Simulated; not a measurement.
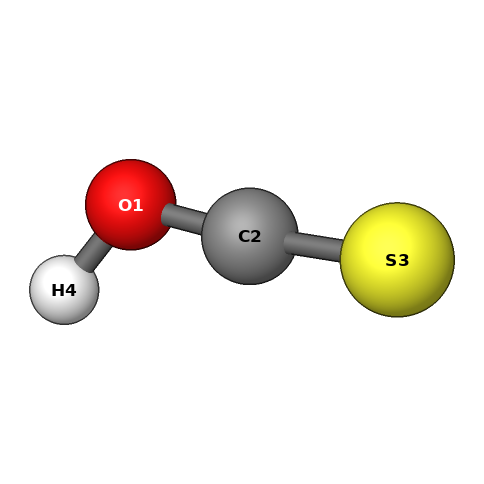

The questions are on Mulliken charges. Charge +1, singlet. Computed geometry: PBE0-D4/def2-TZVP optimisation. No frequency run is at hand to confirm it as a minimum. Properties computed with RKS PBE0-D4/def2-TZVP.

List the Mulliken charges.

```csv
atom,value (e)
O1,−0.15
C2,0.39
S3,0.32
H4,0.44
```

Mulliken values depend strongly on the basis set and can even reverse the polarity of a bond.

Timing: the PBE0-D4/def2-TZVP run behind this (4 atoms in its input) needed 8.5 s of wall time on 2 threads of Arm Neoverse V2. The host was shared, and the program was a development build.
